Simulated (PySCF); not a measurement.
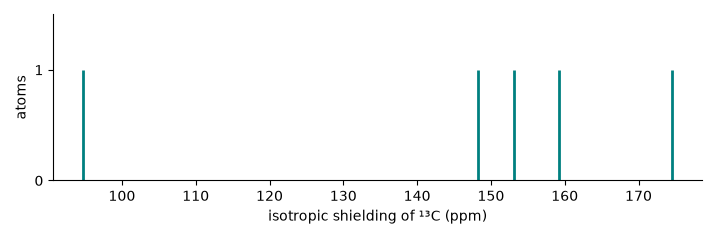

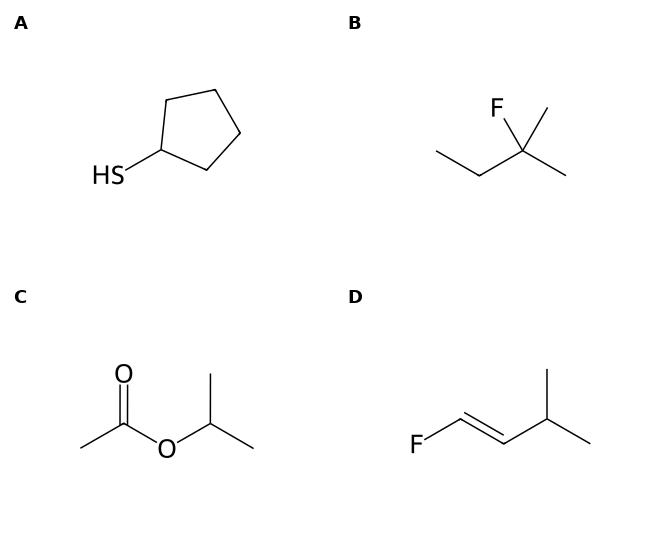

The sticks are computed shieldings of one of the molecules, for one fixed geometry (PBE0-D3(BJ)/def2-SVP) with near-equal lines merged to their mean. Low shielding means a high chemical shift. Method: GIAO BHandHLYP/pcSseg-1 NMR shielding, non-relativistic, gas phase (PySCF 2.14.0).

**Which molecule gives this pattern?**

B, `CCC(C)(C)F`. Its 5 C atoms give lines at 94.7, 148.2, 153.2, 159.2, 174.6 ppm.

Timing: 4 timed runs behind this (BHandHLYP/pcSseg-1 NMR shielding; inputs of 15 to 17 atoms) took 14 to 19 s of wall time each, on one thread (processor not recorded).
